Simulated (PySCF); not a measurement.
# C₄H₁₀FNSi₂: what the fields show

The calculation's input:

```
{"job": {"kind": "uv", "xc": "PBE0", "basis": "def2-SVPD", "dynamic": true, "nstates": 6, "ntriplets": 0}, "charge": 0, "multiplicity": 1}
C      2.092365    -0.126269    -1.242712
C      1.953406    -0.373258     0.065763
Si     0.493680     0.258096     1.049460
C     -0.846949    -1.055637     1.306247
C     -1.775995    -1.024167     0.075295
Si    -1.894472     0.739620    -0.560669
F     -1.847363     0.750813    -2.194256
N     -0.456040     1.401682     0.121279
H      1.359318     0.481366    -1.786718
H      2.933140    -0.516216    -1.827871
H      2.715764    -0.989421     0.562665
H      0.981691     0.843694     2.337107
H     -1.407320    -0.780237     2.216074
H     -0.433509    -2.061252     1.485371
H     -1.329800    -1.600452    -0.754949
H     -2.757346    -1.482627     0.276012
H     -3.125625     1.512588    -0.238523
H     -0.144669     2.350461    -0.055464
```

Command:

```sh
OMP_NUM_THREADS=1 python probes_run.py task.json out
```

Geometry: PBE0-D3(BJ)/def2-SVP.

The calculation used PBE0/def2-SVPD, SCF density, gas phase (PySCF).

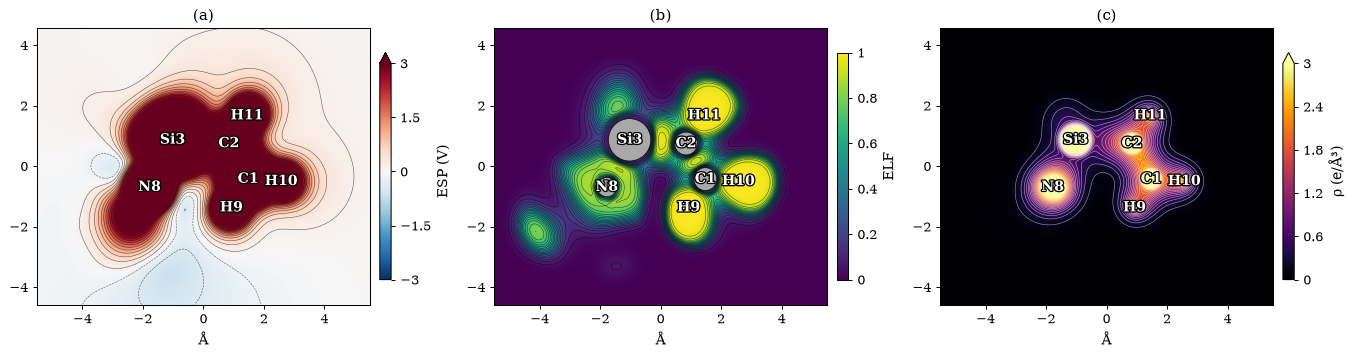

Figure 1. (a) molecular electrostatic potential; (b) electron localisation function; (c) total electron density on the plane of atoms H9, C1 and H10. Grey discs cover the atomic cores in the ELF map.

What does the map show?

- The plane passes through C, Si, N and H nuclei.
- C–C (1.34 Å): ρ at the midpoint is about 2.2 e/Å³; the ELF peaks at about 0.90 between the atoms: a short, multiple covalent bond.
- Si–N (1.75 Å): the density is about 1 e/Å³ at the midpoint; the ELF peaks at about 0.90 between the atoms; a polar covalent bond.
- C–Si (1.87 Å): the density is about 0.97 e/Å³ at the midpoint; the ELF peaks at about 0.95 between the atoms; a shared electron pair.
- C–H (1.10 Å): the density is about 1.9 e/Å³ at the midpoint; the ELF climbs to about 1 towards the hydrogen, as it does in any bond to H: a covalent bond by its length.
- In this plane, outside the dense part of the molecule, the potential is most negative (−0.6 V) near F7, which lies off the plane.

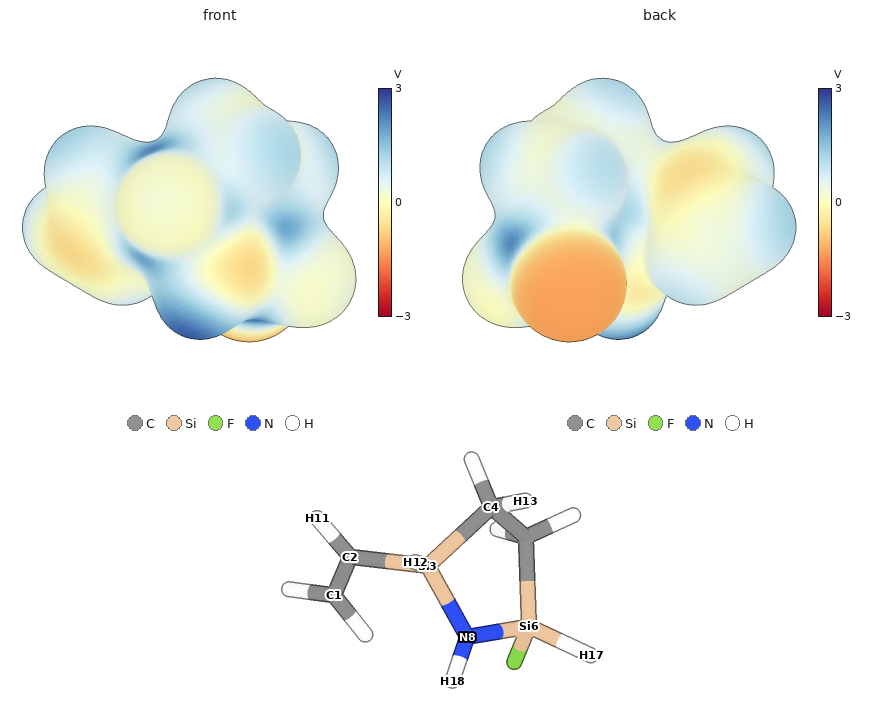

Figure 2. The electrostatic potential painted on the density surface at 0.004 e/bohr³, seen from the front and from behind; the colour scale runs from red (negative) to blue (positive). The bare structure is drawn below in the same view.

Which sites attract a positive test charge, and which a negative one?

A positive charge is drawn to the negative regions and a negative charge to the positive ones. The most negative region (about −1.3 V) lies over F7, the most positive (about +2.4 V) over H18.

The TDDFT PBE0/def2-SVPD run behind this (18 atoms in its input) needed 56 s (wall time) on one thread of Intel Xeon Platinum 8581C, with a peak memory of 1.1 GiB. The host was shared with other jobs, which can slow a run.
